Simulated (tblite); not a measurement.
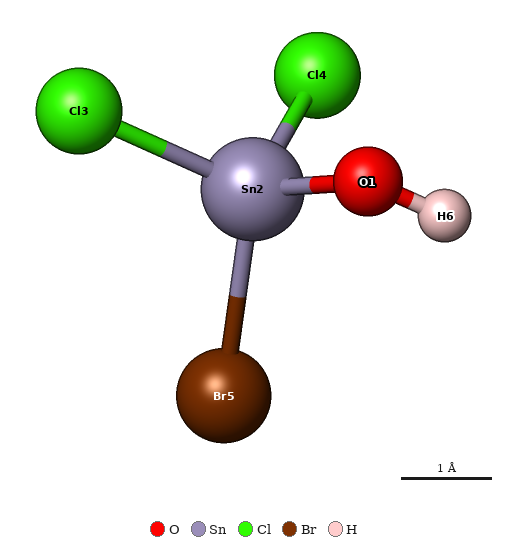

Fig. 1: The input geometry (ball-and-stick view, seen at a tilt; atoms are numbered from 1 in the order of the input). Sticks mark near contacts. Bond lengths as drawn: Br–Sn 2.44 Å, Cl–Sn 2.28 to 2.30 Å, H–O 0.96 Å and O–Sn 1.93 Å.

# SnHBrCl2O: dissociation calculation

The run: dissociation calculation of SnHBrCl2O. Method and program: GFN1-xTB, U-SCC (tblite 0.8.0).

The geometry comes from this level: PBE0-D4/def2-TZVP.

### The input (run.py)
```python
import json
import numpy as np
from tblite.interface import Calculator
from tblite.interface import symbols_to_numbers

geometry = """
O     -0.647700     0.384800     1.414800
Sn     0.247400    -0.195200    -0.198200
Cl     2.012200    -1.468700     0.494600
Cl    -1.178200    -1.466400    -1.477500
Br     1.002900     1.714500    -1.523200
H     -1.394500     0.967100     1.243500
"""
lines = [l.split() for l in geometry.strip().splitlines()]
symbols = [l[0] for l in lines]
numbers = np.array(symbols_to_numbers(symbols))
positions = np.array([l[1:4] for l in lines], float) / 0.529177210903

def run(atoms, charge, uhf):
    xtb = Calculator("GFN1-xTB", numbers[atoms], positions[atoms], charge=charge, uhf=uhf)
    xtb.set("verbosity", 0)
    xtb.add("spin-polarization", 1.0)
    return xtb.singlepoint()

wfn = run(list(range(len(numbers))), 0, 0)
a, b = [0, 1, 2, 3, 5], [4]  # atoms on either side of the bond
channels = [[0, 1, 0, 1], [1, 0, -1, 0], [-1, 0, 1, 0]]  # charge and unpaired electrons of a, then of b
print(f"whole molecule: E = {wfn.get('energy'):.8f} Eh")
print("fragment a:", " ".join(symbols[i] for i in a), "  fragment b:", " ".join(symbols[i] for i in b))
de = []
for qa, na, qb, nb in channels:
    ea, eb = run(a, qa, na).get("energy"), run(b, qb, nb).get("energy")
    de.append(float(ea + eb - wfn.get("energy")))
    print(f"a({qa:+d}, {na}) + b({qb:+d}, {nb}): E(a) = {ea:.6f}, E(b) = {eb:.6f} Eh, snapping energy {de[-1] * 2625.4996:.3f} kJ/mol")
out = {k: np.asarray(wfn.get(k)).tolist() for k in ("energy", "gradient", "charges", "dipole", "orbital-energies", "orbital-occupations")}
out.update(symbols=symbols, positions=(positions * 0.529177210903).tolist(), snap=de)
json.dump(out, open("results.json", "w"))
```

Run on 1 thread of Intel Xeon @ 2.50GHz (Skylake/Cascade Lake), 189 GiB of memory available, shared host.

Launched with:
```bash
python run.py
```

### Log
```
whole molecule: E = -20.20722062 Eh
fragment a: O Sn Cl Cl H   fragment b: Br
a(+0, 1) + b(+0, 1): E(a) = -16.279387, E(b) = -3.824877 Eh, snapping energy 270.313 kJ/mol
a(+1, 0) + b(-1, 0): E(a) = -15.765559, E(b) = -3.957114 Eh, snapping energy 1272.182 kJ/mol
a(-1, 0) + b(+1, 0): E(a) = -16.595086, E(b) = -3.051921 Eh, snapping energy 1470.841 kJ/mol
```

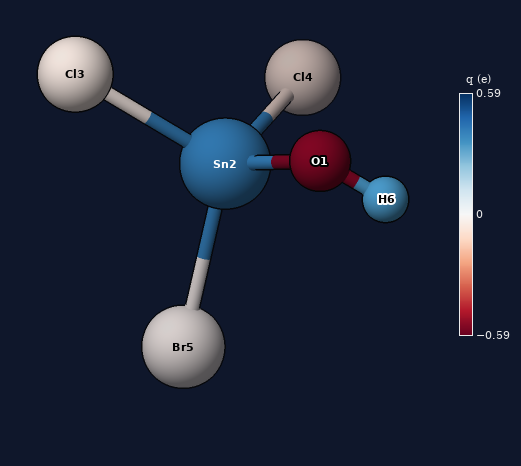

Fig. 2: Mulliken charges, as the colour of each atom (ball-and-stick view, seen at a tilt; atoms are numbered from 1 in the order of the input). By element: O −0.56, Sn +0.41, Cl −0.10 to −0.05, Br −0.04 and H +0.34 e.

### Key numbers

| quantity | value |
| --- | --- |
| outcome | converged |
| total energy | −20.207221 hartree |
| basis functions | 42 |
| largest force | 0.814 eV/Å |
| HOMO | −12.80 eV |
| LUMO | −9.56 eV |
| dipole moment | 2.08 D |
| wall time | 0.56 s |
| peak memory | 0.07 GiB |
